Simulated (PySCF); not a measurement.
## What a change does: NMR shielding calculation on C3H8Si

System: C3H8Si, SMILES [SiH3]C1CC1.
Method of run 1: GIAO PBE0/6-31G* NMR shielding, non-relativistic, gas phase (PySCF 2.14.0).

The geometry comes from this level: PBE0-D3(BJ)/def2-SVP. Text and figures count atoms from 1; the logs count them from 0 in places.

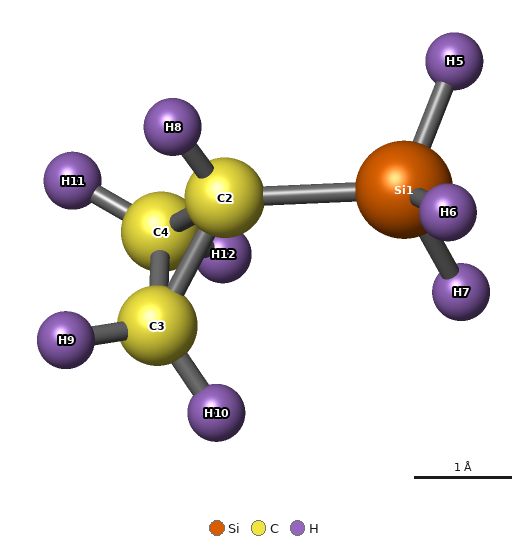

Fig. 1: The input geometry (ball-and-stick view, seen at a tilt; atoms are numbered from 1 in the order of the input). Bond lengths as drawn: C–C 1.49 to 1.51 Å, C–H 1.09 to 1.10 Å, C–Si 1.87 Å and H–Si 1.50 Å.

**The input, run 1**
```
{"job": {"kind": "nmr", "xc": "PBE0", "basis": "6-31G*", "pop": true}, "charge": 0, "multiplicity": 1}
Si     1.745402    -0.216268    -0.385778
C      0.119894    -0.201770     0.529632
C     -1.151803    -0.643670    -0.154248
C     -0.954379     0.798487     0.174813
H      2.703672     0.779466     0.187980
H      2.390245    -1.564901    -0.332583
H      1.489290     0.134823    -1.818858
H      0.187604    -0.451695     1.594853
H     -1.872858    -1.217987     0.433507
H     -1.098923    -0.943159    -1.205511
H     -1.535511     1.230592     0.994394
H     -0.768164     1.495420    -0.648195
```

The first line tells a small driver script what to run in PySCF; the rest is the geometry in Å.

Launched with:
```bash
OMP_NUM_THREADS=1 python <driver script> task.json out
```

Hardware: 1 CPU thread, shared host.

**Output (run 1)**
```
coarse grid: 9848 points
cycle   1  E = -408.3091443366  dE =  2.459e-01  |g| = 3.086e-01  |ddm| = 2.876e+00
cycle   2  E = -408.3003839553  dE =  8.760e-03  |g| = 3.630e-01  |ddm| = 6.592e-01
cycle   3  E = -408.3359959949  dE = -3.561e-02  |g| = 2.214e-02  |ddm| = 3.717e-01
cycle   4  E = -408.3361017152  dE = -1.057e-04  |g| = 8.720e-03  |ddm| = 2.740e-02
cycle   5  E = -408.3361171754  dE = -1.546e-05  |g| = 3.811e-03  |ddm| = 1.018e-02
cycle   6  E = -408.3361208185  dE = -3.643e-06  |g| = 2.196e-04  |ddm| = 3.523e-03
final grid: 88528 points
cycle   7  E = -408.2941011345  dE = -1.364e-05  |g| = 6.506e-03  |ddm| = 1.572e-02
cycle   8  E = -408.2940954706  dE =  5.664e-06  |g| = 8.075e-03  |ddm| = 1.380e-02
cycle   9  E = -408.2941128239  dE = -1.735e-05  |g| = 2.127e-04  |ddm| = 7.601e-03
cycle  10  E = -408.2941128325  dE = -8.601e-09  |g| = 1.097e-04  |ddm| = 2.926e-04
cycle  11  E = -408.2941128354  dE = -2.915e-09  |g| = 2.615e-05  |ddm| = 1.118e-04
cycle  12  E = -408.2941128356  dE = -1.717e-10  |g| = 2.766e-06  |ddm| = 2.912e-05
converged SCF energy = -408.2941128356

GIAO shielding tensors (ppm)
atom      isotropic    diamagn.    paramagn.     s11        s22        s33       span
  0 Si     442.772     881.903    -439.130    403.049    427.137    498.130     95.080
  1 C      202.572     248.740     -46.168    174.222    196.929    236.564     62.343
  2 C      189.095     252.213     -63.118    162.566    184.984    219.735     57.168
  3 C      189.134     251.909     -62.775    162.601    185.026    219.776     57.175
  4 H       27.575      29.008      -1.433     24.199     25.502     33.023      8.824
  5 H       27.577      28.940      -1.363     24.209     25.499     33.024      8.816
  6 H       28.418      30.050      -1.631     24.980     26.873     33.402      8.422
  7 H       32.367      30.027       2.340     25.120     28.600     43.381     18.261
  8 H       31.174      30.148       1.026     25.510     27.130     40.884     15.374
  9 H       31.531      30.983       0.548     25.713     28.734     40.147     14.434
 10 H       31.175      30.169       1.006     25.504     27.138     40.884     15.380
 11 H       31.527      31.013       0.514     25.724     28.721     40.137     14.413
```

For run 2 the input was changed thus:
```diff
-"basis": "6-31G*"
+"basis": "6-311+G(2d,p)"
```

How does run 2 compare with run 1?

The total energy of run 2 is 39.5 kcal/mol lower, which measures the change of settings and not a stability. The HOMO goes from −8.11 to −8.32 eV. The LUMO goes from 1.39 to 0.22 eV. The dipole moment goes from 1.00 to 0.95 D. Of all shieldings, the largest change is that of Si1, by −44.3 ppm. Diffuse functions give room to the loosely bound empty orbitals, which lowers the LUMO. The number of SCF iterations is the same. The basis functions go from 76 to 164.

**Output (run 2)**
```
coarse grid: 9848 points
cycle   1  E = -408.3324282946  dE =  2.340e-01  |g| = 3.182e-01  |ddm| = 2.660e+00
cycle   2  E = -408.3211109337  dE =  1.132e-02  |g| = 3.783e-01  |ddm| = 9.404e-01
cycle   3  E = -408.3580549496  dE = -3.694e-02  |g| = 3.519e-02  |ddm| = 5.229e-01
cycle   4  E = -408.3583139831  dE = -2.590e-04  |g| = 8.781e-03  |ddm| = 3.994e-02
cycle   5  E = -408.3583244010  dE = -1.042e-05  |g| = 5.205e-03  |ddm| = 1.046e-02
cycle   6  E = -408.3583309601  dE = -6.559e-06  |g| = 3.530e-04  |ddm| = 4.984e-03
final grid: 88528 points
cycle   7  E = -408.3570514868  dE = -3.126e-05  |g| = 6.278e-03  |ddm| = 4.577e-02
cycle   8  E = -408.3570450529  dE =  6.434e-06  |g| = 8.064e-03  |ddm| = 1.774e-02
cycle   9  E = -408.3570617271  dE = -1.667e-05  |g| = 2.584e-04  |ddm| = 1.002e-02
cycle  10  E = -408.3570617395  dE = -1.241e-08  |g| = 1.187e-04  |ddm| = 3.836e-04
cycle  11  E = -408.3570617424  dE = -2.935e-09  |g| = 4.908e-05  |ddm| = 1.338e-04
cycle  12  E = -408.3570617430  dE = -5.799e-10  |g| = 4.759e-06  |ddm| = 5.555e-05
converged SCF energy = -408.3570617430

GIAO shielding tensors (ppm)
atom      isotropic    diamagn.    paramagn.     s11        s22        s33       span
  0 Si     398.485     878.985    -480.500    358.512    374.584    462.360    103.848
  1 C      195.471     244.119     -48.648    166.123    189.077    231.214     65.091
  2 C      182.397     248.080     -65.683    154.643    177.636    214.913     60.270
  3 C      182.434     247.932     -65.497    154.666    177.666    214.971     60.304
  4 H       27.067      28.118      -1.051     23.759     24.974     32.469      8.710
  5 H       27.070      28.085      -1.015     23.770     24.971     32.470      8.700
  6 H       28.053      29.037      -0.984     24.745     26.401     33.013      8.268
  7 H       31.865      30.318       1.547     25.034     28.036     42.524     17.490
  8 H       30.838      31.041      -0.203     25.127     26.688     40.698     15.571
  9 H       31.261      31.520      -0.259     25.456     28.319     40.009     14.553
 10 H       30.838      31.071      -0.233     25.118     26.697     40.698     15.580
 11 H       31.257      31.568      -0.312     25.465     28.307     39.997     14.532
```

**The two runs side by side**

```csv
quantity,run 1,run 2
outcome,converged,converged
total energy (hartree),−408.294113,−408.357062
HOMO (eV),−8.11,−8.32
LUMO (eV),1.39,0.22
dipole moment (D),1.00,0.95
shielding of Si1 (ppm),442.8,398.5
shielding of C2 (ppm),202.6,195.5
shielding of C3 (ppm),189.1,182.4
shielding of C4 (ppm),189.1,182.4
shielding of H5 (ppm),27.6,27.1
shielding of H6 (ppm),27.6,27.1
shielding of H8 (ppm),32.4,31.9
SCF iterations,12,12
basis functions,76,164
wall time (shared host),5.5 s,13 s
```

Hardware used for the timed runs behind this: one thread of Arm Neoverse V1. The machines were shared with other jobs.
